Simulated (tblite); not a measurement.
# Geometry relaxation, with input and output: C₅H₁₂O

- system: C₅H₁₂O
- method: GFN2-xTB geometry optimisation, gas phase (tblite 0.8.0)

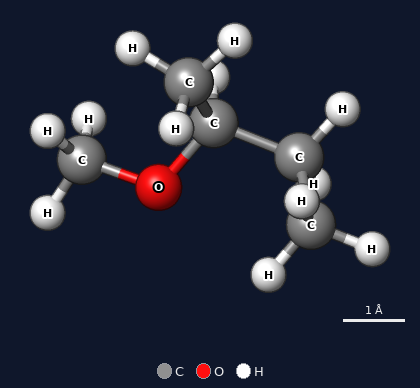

Figure 1. The input geometry (ball-and-stick view, seen at a tilt).

**Summary**

- outcome: converged
- total energy: −568.3063 eV
- hardware: 1 CPU thread, shared host
- peak memory: 0.18 GiB

**The input**
```
{"job": {"xc": "GFN2-xTB", "basis": "xTB", "kind": "relax"}, "charge": 0, "multiplicity": 1}
C      2.102200    -0.237500     0.584600
C      1.269300    -0.344700    -0.704000
C     -0.199700     0.017200    -0.532100
C     -0.393300     1.481000    -0.109800
O     -0.788200    -0.881000     0.422800
C     -2.212300    -0.910600     0.381800
H      2.144100     0.803100     0.933500
H      1.681800    -0.848700     1.389600
H      3.124300    -0.574700     0.404000
H      1.335000    -1.390200    -1.034000
H      1.727000     0.275000    -1.472000
H     -0.693800    -0.131700    -1.508900
H     -0.109700     1.619000     0.955300
H     -1.439200     1.770200    -0.180600
H      0.187100     2.161800    -0.728600
H     -2.629200     0.042200     0.735300
H     -2.544400    -1.690000     1.071700
H     -2.569900    -1.154100    -0.620300
```

The first line tells a small driver script what to run in tblite; the rest is the geometry in Å.

Launched with:
```bash
OMP_NUM_THREADS=1 python <driver script> task.json out
```

**The program's output**
```
step      E/eV     max force
  0    -568.24186    1.011
  1    -568.27604    0.271
  2    -568.28413    0.221
  3    -568.28930    0.195
  4    -568.29363    0.162
  5    -568.29598    0.098
  6    -568.29719    0.073
  7    -568.29794    0.062
  8    -568.29852    0.065
  9    -568.29897    0.054
 10    -568.29933    0.047
 11    -568.29964    0.043
 12    -568.29999    0.050
 13    -568.30043    0.061
 14    -568.30095    0.066
 15    -568.30150    0.060
 16    -568.30200    0.050
 17    -568.30245    0.049
 18    -568.30285    0.052
 19    -568.30318    0.048
 20    -568.30341    0.036
 21    -568.30341    0.036
 22    -568.30351    0.031
 23    -568.30375    0.025
 24    -568.30383    0.025
 25    -568.30396    0.022
 26    -568.30404    0.019
 27    -568.30413    0.020
 28    -568.30420    0.019
 29    -568.30426    0.017
 30    -568.30430    0.014
 31    -568.30435    0.019
 32    -568.30440    0.022
 33    -568.30447    0.022
 34    -568.30454    0.020
 35    -568.30464    0.024
 36    -568.30478    0.033
 37    -568.30496    0.034
 38    -568.30512    0.033
 39    -568.30525    0.027
 40    -568.30537    0.026
 41    -568.30548    0.027
 42    -568.30558    0.021
 43    -568.30563    0.012
 44    -568.30565    0.008
 45    -568.30567    0.008
 46    -568.30568    0.010
 47    -568.30570    0.010
 48    -568.30571    0.009
 49    -568.30572    0.008
 50    -568.30573    0.007
 51    -568.30575    0.008
 52    -568.30576    0.007
 53    -568.30577    0.008
 54    -568.30578    0.009
 55    -568.30579    0.012
 56    -568.30582    0.013
 57    -568.30584    0.014
 58    -568.30587    0.014
 59    -568.30591    0.017
 60    -568.30596    0.018
 61    -568.30602    0.016
 62    -568.30606    0.013
 63    -568.30608    0.010
 64    -568.30610    0.011
 65    -568.30612    0.010
 66    -568.30613    0.006
 67    -568.30613    0.005
 68    -568.30614    0.006
 69    -568.30614    0.006
 70    -568.30615    0.007
 71    -568.30616    0.006
 72    -568.30617    0.009
 73    -568.30618    0.009
 74    -568.30619    0.008
 75    -568.30621    0.008
 76    -568.30622    0.009
 77    -568.30623    0.007
 78    -568.30624    0.006
 79    -568.30625    0.005
 80    -568.30625    0.005
 81    -568.30626    0.004
 82    -568.30626    0.004
 83    -568.30626    0.004
 84    -568.30626    0.004
```

**Trajectory as extended XYZ (Å, eV, eV/Å), 12 frames, from step=0 to step=84**
```
18
Properties=species:S:1:pos:R:3:forces:R:3 step=0 energy=-568.24186
C     2.1022   -0.2375    0.5846   -0.1080   0.3080   0.1580
C     1.2693   -0.3447   -0.7040    0.5710  -0.6220   0.5560
C    -0.1997    0.0172   -0.5321   -0.3510   0.0950   0.3030
C    -0.3933    1.4810   -0.1098    0.0050   0.1330   0.7440
O    -0.7882   -0.8810    0.4228   -0.3710   0.1750  -0.4430
C    -2.2123   -0.9106    0.3818    0.5950   0.0650   0.3930
H     2.1441    0.8031    0.9335    0.0010  -0.3210  -0.1180
H     1.6818   -0.8487    1.3896   -0.0310   0.1360  -0.3120
H     3.1243   -0.5747    0.4040   -0.1380   0.0430  -0.0480
H     1.3350   -1.3902   -1.0340   -0.1220   0.1660  -0.0330
H     1.7270    0.2750   -1.4720   -0.1180   0.1240  -0.0760
H    -0.6938   -0.1317   -1.5089   -0.0460  -0.0070   0.0390
H    -0.1097    1.6190    0.9553   -0.0100  -0.1550  -0.6890
H    -1.4392    1.7702   -0.1806   -0.0390  -0.0220  -0.1250
H     0.1871    2.1618   -0.7286    0.0330  -0.1580   0.0240
H    -2.6292    0.0422    0.7353   -0.0380  -0.0940  -0.2160
H    -2.5444   -1.6900    1.0717    0.2120   0.0100  -0.0630
H    -2.5699   -1.1541   -0.6203   -0.0480   0.1220  -0.0950
18
Properties=species:S:1:pos:R:3:forces:R:3 step=7 energy=-568.29794
C     2.1006   -0.2311    0.5909   -0.0190   0.0030   0.0130
C     1.2735   -0.3574   -0.6828    0.0310   0.0100   0.0080
C    -0.2051    0.0209   -0.5200   -0.0270   0.0060   0.0090
C    -0.4006    1.4807   -0.0961    0.0300   0.0100   0.0140
O    -0.7891   -0.8824    0.4057   -0.0300   0.0210  -0.0170
C    -2.1921   -0.9066    0.3860    0.0090  -0.0080  -0.0010
H     2.1443    0.8012    0.9304   -0.0100  -0.0300  -0.0070
H     1.6647   -0.8438    1.3750   -0.0040   0.0260   0.0010
H     3.1186   -0.5704    0.4031   -0.0580   0.0030   0.0220
H     1.3189   -1.3909   -1.0314   -0.0300  -0.0060   0.0230
H     1.7013    0.2767   -1.4605    0.0000   0.0310  -0.0480
H    -0.6918   -0.1214   -1.5015   -0.0180  -0.0020  -0.0330
H    -0.0943    1.6087    0.9388   -0.0220   0.0000  -0.0030
H    -1.4455    1.7717   -0.1917    0.0550  -0.0010   0.0190
H     0.1937    2.1372   -0.7255    0.0110  -0.0240  -0.0190
H    -2.6342    0.0410    0.7153    0.0400  -0.0130   0.0290
H    -2.4993   -1.6946    1.0714    0.0280  -0.0120   0.0010
H    -2.5723   -1.1332   -0.6190    0.0170  -0.0140  -0.0130
18
Properties=species:S:1:pos:R:3:forces:R:3 step=15 energy=-568.30150
C     2.0839   -0.2252    0.5929    0.0000  -0.0080   0.0090
C     1.2678   -0.3535   -0.6876    0.0280  -0.0080   0.0000
C    -0.2077    0.0271   -0.5283   -0.0310  -0.0320   0.0340
C    -0.3906    1.4842   -0.0967   -0.0030   0.0040   0.0080
O    -0.7800   -0.8839    0.3939   -0.0360  -0.0170   0.0450
C    -2.1812   -0.9142    0.3871   -0.0140  -0.0140   0.0100
H     2.1334    0.8067    0.9313    0.0050  -0.0150  -0.0310
H     1.6387   -0.8300    1.3778   -0.0340   0.0140  -0.0110
H     3.0981   -0.5783    0.4165   -0.0090   0.0180   0.0140
H     1.3042   -1.3907   -1.0238    0.0130  -0.0180  -0.0100
H     1.6948    0.2739   -1.4709    0.0500   0.0140  -0.0230
H    -0.6997   -0.1126   -1.5081   -0.0030   0.0200  -0.0250
H    -0.0871    1.6072    0.9395    0.0200  -0.0010  -0.0190
H    -1.4315    1.7859   -0.1872    0.0110   0.0220  -0.0220
H     0.2134    2.1265   -0.7313   -0.0130   0.0340   0.0230
H    -2.6195    0.0294    0.7317    0.0030  -0.0070  -0.0010
H    -2.4794   -1.7090    1.0685    0.0240  -0.0190   0.0090
H    -2.5663   -1.1372   -0.6168   -0.0140   0.0150  -0.0080
18
Properties=species:S:1:pos:R:3:forces:R:3 step=22 energy=-568.30351
C     2.0716   -0.2228    0.5933    0.0020  -0.0010  -0.0050
C     1.2670   -0.3541   -0.6937   -0.0010  -0.0050  -0.0040
C    -0.2099    0.0283   -0.5320    0.0100   0.0110  -0.0090
C    -0.3848    1.4871   -0.0977    0.0110   0.0070   0.0030
O    -0.7768   -0.8867    0.3913    0.0070   0.0150  -0.0110
C    -2.1775   -0.9237    0.3914    0.0050   0.0100  -0.0010
H     2.1264    0.8110    0.9230    0.0010   0.0090  -0.0180
H     1.6088   -0.8164    1.3762   -0.0080   0.0050  -0.0020
H     3.0850   -0.5822    0.4310    0.0080  -0.0140   0.0170
H     1.3023   -1.3934   -1.0250    0.0090  -0.0010  -0.0090
H     1.7036    0.2683   -1.4777   -0.0030   0.0010   0.0110
H    -0.7054   -0.1032   -1.5117    0.0010  -0.0130   0.0040
H    -0.0755    1.6064    0.9365   -0.0140  -0.0030   0.0170
H    -1.4214    1.8032   -0.1901    0.0020  -0.0200   0.0040
H     0.2239    2.1302   -0.7271    0.0040   0.0040  -0.0100
H    -2.6127    0.0174    0.7452   -0.0280  -0.0050   0.0130
H    -2.4664   -1.7261    1.0684    0.0110   0.0010  -0.0060
H    -2.5670   -1.1370   -0.6130   -0.0150   0.0010   0.0040
18
Properties=species:S:1:pos:R:3:forces:R:3 step=30 energy=-568.30430
C     2.0723   -0.2238    0.5923    0.0010   0.0030   0.0040
C     1.2696   -0.3556   -0.6959    0.0010   0.0000   0.0080
C    -0.2070    0.0288   -0.5336   -0.0030   0.0090  -0.0010
C    -0.3829    1.4868   -0.0981   -0.0020   0.0110   0.0030
O    -0.7783   -0.8809    0.3921    0.0050  -0.0050  -0.0120
C    -2.1794   -0.9214    0.3924    0.0090  -0.0020   0.0030
H     2.1295    0.8127    0.9130    0.0080   0.0000   0.0000
H     1.6028   -0.8102    1.3769   -0.0070   0.0120  -0.0020
H     3.0854   -0.5894    0.4394   -0.0100  -0.0080  -0.0010
H     1.3064   -1.3938   -1.0304    0.0010  -0.0010  -0.0030
H     1.7062    0.2700   -1.4771   -0.0030  -0.0050   0.0020
H    -0.7024   -0.1043   -1.5128   -0.0040  -0.0050  -0.0050
H    -0.0790    1.6048    0.9382    0.0010  -0.0060   0.0050
H    -1.4213    1.7961   -0.1909   -0.0030   0.0020  -0.0050
H     0.2241    2.1342   -0.7247    0.0010   0.0000  -0.0050
H    -2.6228    0.0145    0.7518    0.0070  -0.0080   0.0060
H    -2.4599   -1.7286    1.0671   -0.0090   0.0000  -0.0060
H    -2.5721   -1.1335   -0.6114    0.0060   0.0030   0.0090
18
Properties=species:S:1:pos:R:3:forces:R:3 step=38 energy=-568.30512
C     2.0684   -0.2212    0.5938   -0.0030  -0.0010  -0.0120
C     1.2715   -0.3530   -0.6983   -0.0140   0.0010  -0.0050
C    -0.2063    0.0295   -0.5398    0.0020   0.0160   0.0020
C    -0.3842    1.4868   -0.1008   -0.0130  -0.0010   0.0050
O    -0.7740   -0.8830    0.3868    0.0100   0.0010  -0.0160
C    -2.1748   -0.9238    0.3966    0.0010  -0.0020   0.0000
H     2.1547    0.8187    0.8975    0.0020  -0.0030  -0.0040
H     1.5762   -0.7799    1.3847    0.0000   0.0050  -0.0060
H     3.0702   -0.6199    0.4525    0.0030  -0.0020   0.0120
H     1.3090   -1.3908   -1.0343    0.0020  -0.0010   0.0110
H     1.7113    0.2719   -1.4786   -0.0070  -0.0010   0.0090
H    -0.7007   -0.1045   -1.5202    0.0020  -0.0020   0.0220
H    -0.0862    1.5970    0.9382    0.0080   0.0090  -0.0060
H    -1.4223    1.7958   -0.1970   -0.0120  -0.0020  -0.0010
H     0.2236    2.1406   -0.7211    0.0050  -0.0300   0.0080
H    -2.6165    0.0038    0.7773    0.0060   0.0210  -0.0110
H    -2.4561   -1.7412    1.0581    0.0220  -0.0230   0.0090
H    -2.5726   -1.1205   -0.6073   -0.0130   0.0160  -0.0160
18
Properties=species:S:1:pos:R:3:forces:R:3 step=45 energy=-568.30567
C     2.0659   -0.2190    0.5939   -0.0020   0.0010  -0.0020
C     1.2714   -0.3506   -0.6996   -0.0020  -0.0020  -0.0030
C    -0.2066    0.0301   -0.5419    0.0040  -0.0010   0.0000
C    -0.3876    1.4860   -0.1008    0.0030  -0.0060   0.0010
O    -0.7707   -0.8873    0.3806    0.0050  -0.0040  -0.0030
C    -2.1712   -0.9255    0.3977    0.0010   0.0000   0.0000
H     2.1715    0.8222    0.8860   -0.0010   0.0030   0.0000
H     1.5586   -0.7591    1.3879    0.0000   0.0010   0.0030
H     3.0601   -0.6400    0.4638    0.0030   0.0040   0.0030
H     1.3091   -1.3893   -1.0327    0.0000   0.0000  -0.0030
H     1.7122    0.2739   -1.4790   -0.0030  -0.0040  -0.0020
H    -0.7014   -0.1041   -1.5217    0.0040   0.0060   0.0030
H    -0.0901    1.5958    0.9384   -0.0020   0.0050   0.0000
H    -1.4254    1.7959   -0.2002    0.0060  -0.0030   0.0010
H     0.2249    2.1366   -0.7191   -0.0050  -0.0040   0.0000
H    -2.6074   -0.0001    0.7906    0.0000   0.0030   0.0050
H    -2.4458   -1.7520    1.0510   -0.0060  -0.0030   0.0010
H    -2.5763   -1.1072   -0.6065   -0.0040   0.0020  -0.0050
18
Properties=species:S:1:pos:R:3:forces:R:3 step=53 energy=-568.30577
C     2.0655   -0.2177    0.5937    0.0000   0.0020   0.0000
C     1.2720   -0.3518   -0.7002   -0.0030   0.0010   0.0010
C    -0.2057    0.0291   -0.5417    0.0000  -0.0030  -0.0030
C    -0.3870    1.4846   -0.0994   -0.0010  -0.0050  -0.0010
O    -0.7706   -0.8912    0.3775    0.0050   0.0000   0.0020
C    -2.1713   -0.9257    0.3976    0.0040   0.0020  -0.0010
H     2.1722    0.8243    0.8827   -0.0010   0.0040  -0.0020
H     1.5559   -0.7537    1.3891    0.0000  -0.0020   0.0000
H     3.0594   -0.6404    0.4675    0.0030   0.0020  -0.0020
H     1.3098   -1.3906   -1.0333    0.0010   0.0020   0.0050
H     1.7117    0.2722   -1.4808    0.0010  -0.0040   0.0040
H    -0.7000   -0.1013   -1.5220   -0.0010  -0.0030  -0.0030
H    -0.0903    1.5977    0.9396    0.0030  -0.0040  -0.0040
H    -1.4251    1.7931   -0.1996    0.0010   0.0020   0.0020
H     0.2243    2.1344   -0.7197   -0.0030   0.0000   0.0050
H    -2.6035   -0.0008    0.7962   -0.0020   0.0010   0.0010
H    -2.4475   -1.7543    1.0479    0.0000   0.0000  -0.0040
H    -2.5786   -1.1017   -0.6068   -0.0060   0.0050   0.0000
18
Properties=species:S:1:pos:R:3:forces:R:3 step=61 energy=-568.30602
C     2.0649   -0.2098    0.5940    0.0030   0.0000  -0.0020
C     1.2738   -0.3561   -0.6998   -0.0050   0.0020  -0.0010
C    -0.2044    0.0241   -0.5455   -0.0090  -0.0100   0.0010
C    -0.3867    1.4772   -0.0974    0.0010   0.0040  -0.0010
O    -0.7719   -0.9011    0.3671   -0.0030  -0.0030   0.0150
C    -2.1729   -0.9221    0.3966   -0.0030   0.0020  -0.0030
H     2.1684    0.8355    0.8725    0.0010  -0.0070   0.0110
H     1.5552   -0.7418    1.3923    0.0070   0.0090   0.0030
H     3.0602   -0.6306    0.4721    0.0030   0.0000   0.0010
H     1.3136   -1.3975   -1.0240   -0.0020   0.0030  -0.0010
H     1.7146    0.2629   -1.4835   -0.0030  -0.0030  -0.0060
H    -0.6970   -0.1031   -1.5269    0.0020   0.0040  -0.0150
H    -0.0835    1.5881    0.9397   -0.0040  -0.0070   0.0090
H    -1.4253    1.7854   -0.1910   -0.0090  -0.0040   0.0010
H     0.2196    2.1309   -0.7178    0.0100   0.0040  -0.0110
H    -2.5931   -0.0007    0.8158    0.0000  -0.0050   0.0060
H    -2.4540   -1.7611    1.0318    0.0070   0.0080  -0.0020
H    -2.5901   -1.0739   -0.6077    0.0020   0.0030  -0.0050
18
Properties=species:S:1:pos:R:3:forces:R:3 step=68 energy=-568.30614
C     2.0651   -0.2059    0.5940    0.0010   0.0000   0.0020
C     1.2741   -0.3578   -0.6995    0.0020   0.0000   0.0000
C    -0.2045    0.0216   -0.5480    0.0000  -0.0020   0.0020
C    -0.3870    1.4738   -0.0971    0.0000   0.0020   0.0000
O    -0.7730   -0.9045    0.3630   -0.0020  -0.0030   0.0010
C    -2.1739   -0.9199    0.3961   -0.0020   0.0010   0.0010
H     2.1688    0.8401    0.8700    0.0030   0.0010  -0.0020
H     1.5557   -0.7333    1.3953    0.0020  -0.0040   0.0000
H     3.0605   -0.6272    0.4746    0.0000   0.0000  -0.0020
H     1.3148   -1.4003   -1.0198   -0.0020  -0.0010   0.0030
H     1.7144    0.2575   -1.4864    0.0010   0.0030  -0.0020
H    -0.6946   -0.1036   -1.5313    0.0000   0.0000   0.0000
H    -0.0824    1.5810    0.9401   -0.0030   0.0020   0.0030
H    -1.4263    1.7808   -0.1873   -0.0030   0.0000  -0.0050
H     0.2184    2.1286   -0.7177    0.0010   0.0030  -0.0010
H    -2.5888   -0.0019    0.8278   -0.0010   0.0000   0.0020
H    -2.4556   -1.7643    1.0234   -0.0010  -0.0010  -0.0030
H    -2.5945   -1.0584   -0.6088    0.0010   0.0010   0.0010
18
Properties=species:S:1:pos:R:3:forces:R:3 step=76 energy=-568.30622
C     2.0681   -0.2040    0.5935    0.0040  -0.0010   0.0060
C     1.2743   -0.3587   -0.6979    0.0080  -0.0040   0.0020
C    -0.2043    0.0202   -0.5472    0.0030  -0.0010  -0.0020
C    -0.3887    1.4724   -0.0973   -0.0020   0.0010  -0.0010
O    -0.7743   -0.9065    0.3621   -0.0030   0.0040   0.0000
C    -2.1754   -0.9181    0.3963   -0.0020   0.0000  -0.0010
H     2.1721    0.8422    0.8685   -0.0050   0.0010   0.0000
H     1.5618   -0.7324    1.3960   -0.0010   0.0030   0.0040
H     3.0637   -0.6243    0.4723    0.0000  -0.0010  -0.0060
H     1.3144   -1.4024   -1.0139    0.0000  -0.0040  -0.0070
H     1.7133    0.2542   -1.4873    0.0020   0.0000  -0.0020
H    -0.6918   -0.1046   -1.5319   -0.0060  -0.0030   0.0020
H    -0.0882    1.5801    0.9411   -0.0040   0.0030   0.0000
H    -1.4280    1.7778   -0.1928   -0.0030   0.0050   0.0020
H     0.2182    2.1277   -0.7160    0.0030  -0.0010   0.0020
H    -2.5879   -0.0034    0.8377    0.0050  -0.0040   0.0000
H    -2.4592   -1.7684    1.0148    0.0000   0.0010  -0.0020
H    -2.5969   -1.0453   -0.6097    0.0010   0.0010   0.0020
18
Properties=species:S:1:pos:R:3:forces:R:3 step=84 energy=-568.30626
C     2.0696   -0.2033    0.5935    0.0000   0.0010   0.0010
C     1.2748   -0.3601   -0.6971    0.0010   0.0000   0.0010
C    -0.2041    0.0193   -0.5469    0.0000   0.0000  -0.0010
C    -0.3900    1.4717   -0.0976    0.0010  -0.0010   0.0000
O    -0.7749   -0.9076    0.3617   -0.0010   0.0020   0.0010
C    -2.1759   -0.9172    0.3963   -0.0010  -0.0010   0.0000
H     2.1725    0.8434    0.8670   -0.0020   0.0000  -0.0010
H     1.5653   -0.7307    1.3981   -0.0010  -0.0010  -0.0020
H     3.0655   -0.6227    0.4704   -0.0010   0.0010   0.0010
H     1.3148   -1.4041   -1.0126   -0.0010   0.0010  -0.0010
H     1.7139    0.2518   -1.4875   -0.0010   0.0010   0.0010
H    -0.6916   -0.1062   -1.5316   -0.0010   0.0000  -0.0010
H    -0.0929    1.5802    0.9417    0.0000  -0.0020   0.0010
H    -1.4290    1.7777   -0.1956    0.0020   0.0000  -0.0030
H     0.2191    2.1268   -0.7143    0.0010  -0.0010   0.0000
H    -2.5864   -0.0047    0.8440    0.0020  -0.0020   0.0000
H    -2.4611   -1.7710    1.0091    0.0000   0.0000   0.0010
H    -2.5983   -1.0369   -0.6102    0.0020   0.0010   0.0010
```

Cost: the GFN2-xTB geometry optimisation behind this (18 atoms in its input) took 0.28 s (wall time) on one thread of Arm Neoverse V2. The machine was shared with other jobs.
